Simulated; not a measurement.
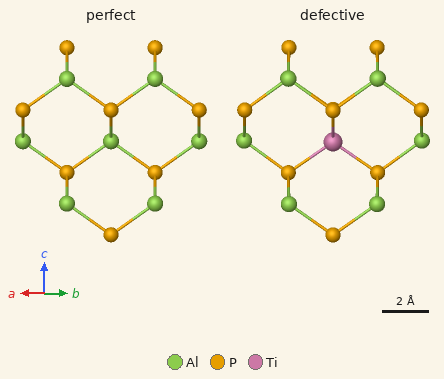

Left: perfect AlP. Right: the same region with one point defect, after relaxing the atoms in a supercell of 64 sites. A ball-and-stick model of the atoms within 5.4 Å of one point, in a slice 5.0 Å thick across the line of sight, seen along [110].

Computed with an electronic-structure code, DFT, PBEsol, PAW, plane waves. Set-up: plane-wave cutoff 420 eV; k-point mesh 1 × 1 × 1; mesh shifted by (0.25, 0.25, 0.25); collinear spin. Fermi-Dirac smearing of 0.01 eV. A uniform background neutralises the charged cell. The axes drawn are those of the host's conventional cell.

Question: What kind of defect was made?

Answer: An aluminium atom is replaced by titanium.

The charge state of the cell is +1.

Question: How does the lattice respond?

Answer: In the host the Al atom has 4 P at 2.37 Å; the Ti atom ends with 4 P at 2.38 Å. Of the host's atoms, an aluminium atom moves furthest from its site, by 0.04 Å. The Ti atom itself moves 0.05 Å from where it was put. The cell ends without a net magnetic moment.

Limits of the set-up: the cell is charged, on a uniform background, and energies carry no finite-size correction.

Run time: a run of the PBEsol relaxation behind this (64 atoms in its input) took 5.6 s on one NVIDIA GB200 GPU, with 8 threads of Arm Neoverse V2. Command: `dft run in.yaml --threads 8 --pin off --max-ram 118750MiB --runs-dir r --events-out ev --progress --plain --backend cuda --devices 0, --max-vram 170GiB`. The machine was shared with other jobs. The program was a development build.
